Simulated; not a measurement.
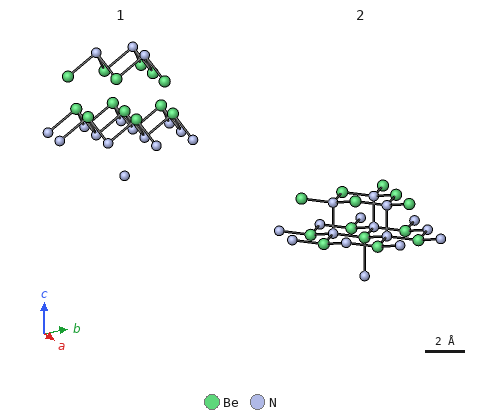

Two geometries of a crystal of BeN (a generated structure, set up in R-3m) (coarse preliminary run), drawn at one scale. One is the start of a relaxation, the other its converged end. A ball-and-stick model of the atoms within 4.2 Å of the atom that moves most (axes of the conventional cell (3 times the calculation's cell)), seen slightly off an axis. Lengths and directions refer to the drawn axes.

All numbers below come from DFT PBE, scalar-relativistic, plane waves, PAW. (plane-wave cutoff 420 eV; k-point mesh 9 × 9 × 9; occupations gaussian; smearing width 0.1 eV; no spin polarisation; cell and atoms relaxed; force threshold 0.04 eV/Å; at most 70 steps)

Q: Which one is relaxed?

A: Structure 2 is the relaxed one. Over 17 accepted moves (22 points after the start) the energy falls by 7.369 eV per cell of the calculation. The largest force component goes from 3 to 0.0063 eV/Å. Pressure: −19.48 GPa at the start and 0.22 GPa at the end. The line search rejected the trial steps at points 8, 15, 18 of the run, counted from 0. At 2 points the geometry stayed and the basis and grid were re-selected for the new cell (energy shift of 47.0 meV per cell of the calculation at most each time). The largest moves relative to the cell, 0.50 Å, are those of Be atoms. By element the largest moves are Be 0.50 Å, N 0.49 Å. Cell: a = b 2.601 → 2.899 Å (+11.5 %), c 19.523 → 11.731 Å (−39.9 %). Volume −25.3 %. Near-neighbour distances that change, for instance: N–N 4.314 → 1.619 Å, Be–N 3.383 → 2.017 Å, Be–N 1.915 → 1.696 Å. New near contacts form: Be–N (3.38 → 2.02 Å), N–N (4.31 → 1.62 Å). Bond angles that change, for instance: Be–N–Be 85.5° → 117.4°, N–Be–N 85.5° → 117.4°. The space group stays R-3m (No. 166). The run took 41 s on 1 thread of Intel(R) Xeon(R) 6975P-C (Granite Rapids) (shared host), peak memory 0.45 GiB.
